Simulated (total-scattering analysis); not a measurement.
# Heat capacity and thermal expansion of CsCl-type AlFe

432 atoms of CsCl-type AlFe were heated step by step at zero pressure. The method: classical molecular dynamics, EAM Al-Fe potential (Mendelev, Srolovitz, Ackland and Han, J. Mater. Res. 20, 208 (2005)). Each point is an average over 5.2 ps; the energy holds the mean potential energy and 3/2 kT of motion.

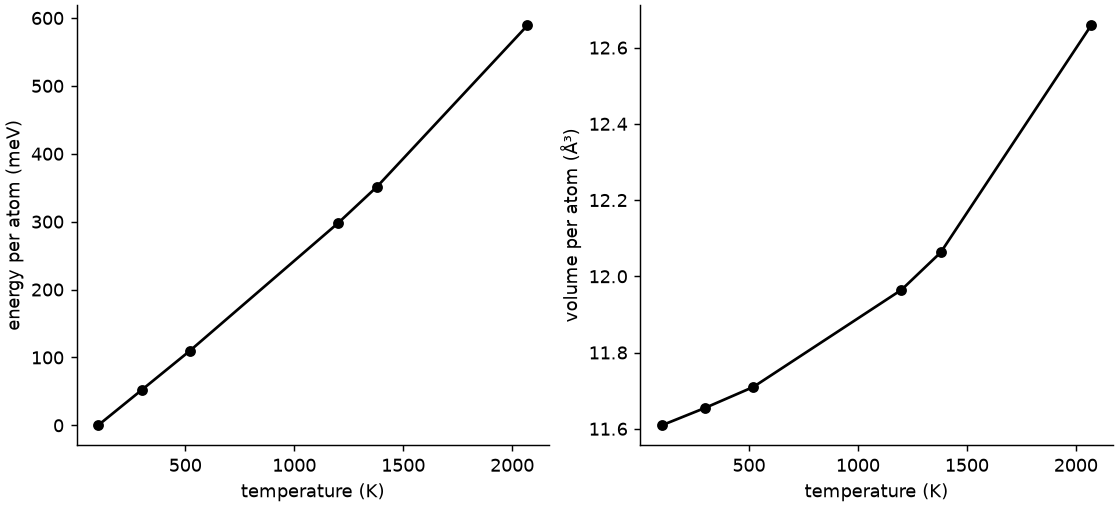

In the crystal the energy rises in a line that grows steeper with temperature. Up to 520 K its slope is 3.03 k per atom (k is Boltzmann's constant). Classical mechanics gives 3 k for atoms on harmonic springs, half in motion and half in the springs: the rule of Dulong and Petit. Quantum effects, which this run leaves out, would lower it at low temperature. The volume per atom grows with it. A straight line up to 520 K means a linear expansion coefficient of 6.9 × 10⁻⁶ per K (a third of the relative slope of the volume). That is this potential's value, not a measured one. None of the runs shown melted in its few picoseconds. A small perfect crystal without a surface can be heated well beyond its melting point before it melts.

Values given without a source come from calculations.

The run (LAMMPS, dynamics of 58169 steps in all, AlFe, 432 atoms) took 62 s on 1 thread of Arm Neoverse V2, shared host.
